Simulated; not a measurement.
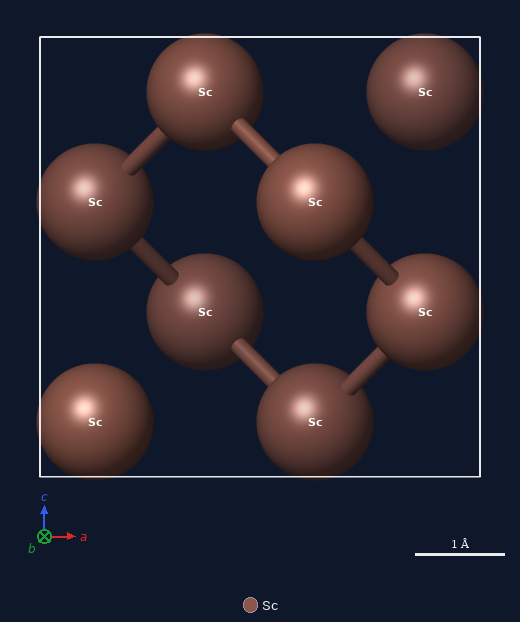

The structure as given in the input (ball-and-stick view of the cell 4 times as large as that of the calculation, set on its symmetry axes, along the b axis). An atom can appear more than once, as a periodic image. Near neighbours in the periodic cell (some may lie outside the picture): Sc has 4 Sc at 2.15 Å.

Sc: single-point calculation

- system: Sc (Fd-3m, 2 atoms in the cell)
- method: DFT, PBEsol, plane waves, PAW

Input file:
```yaml
crystal:
  lattice:
    - [0.0, 2.4842144911, 2.4842144911]
    - [2.4842144911, 0.0, 2.4842144911]
    - [2.4842144911, 2.4842144911, 0.0]
  atoms:
    - { symbol: Sc, position: [-0.125, -0.125, -0.125] }
    - { symbol: Sc, position: [0.125, 0.125, 0.125] }
kpoints:
  mp_grid: { grid: [11, 11, 11] }
scf:
  occupations: { method: fermi_dirac, width: 0.3 }
  n_extra_bands: 0
  max_iter: 75
hamiltonian:
  xc: pbesol
  pseudopotentials: { kind: paw }
output:
  forces: true
  stress: true
  eigenvalues: true
  populations: true
```

Run on 1 thread of Arm Neoverse V1, 112 GiB of memory available, shared host.

Launched with:
```bash
dft run input.yaml --threads 1 --pin off --max-ram 2048MiB --backend cpu --events-out ev --progress --plain --runs-dir out
```

Log:
```
Error: inconsistent input (scf.n_extra_bands, scf.occupations.method): n_bands = 11 leaves no empty band above the 11 bands per channel that the deck's 22 electrons occupy, and the occupations search for the Fermi level (a smearing at a finite width, or tetrahedra): a level found among occupied bands alone can fill a metal as an insulator; raise scf.n_extra_bands until at least 12 bands are solved (omitted, it auto-derives to 16) (see scf.n_extra_bands in the input reference)
```

What the run reported:

```tsv
quantity	value
outcome	refused by the program
space group (tolerance 0.01 Å)	Fd-3m (227)
```

This input holds a deliberate fault: too few bands (`scf.n_extra_bands` and `scf.occupations`). Smearing needs empty bands above the Fermi level. The program refused the input: “inconsistent input (scf.n_extra_bands, scf.occupations.method): n_bands = 11 leaves no empty band above the 11 bands per channel that the deck's 22 electrons occupy, and the occupations search for the Fermi level (a smearing at a finite width, or tetrahedra): a level found among occupied bands alone can fill a metal as an insulator …”

Cost: the run behind this (2 atoms in its input) lasted 0.1 s of wall time on one thread of Arm Neoverse V1. The machine was shared, and the program was a development build.
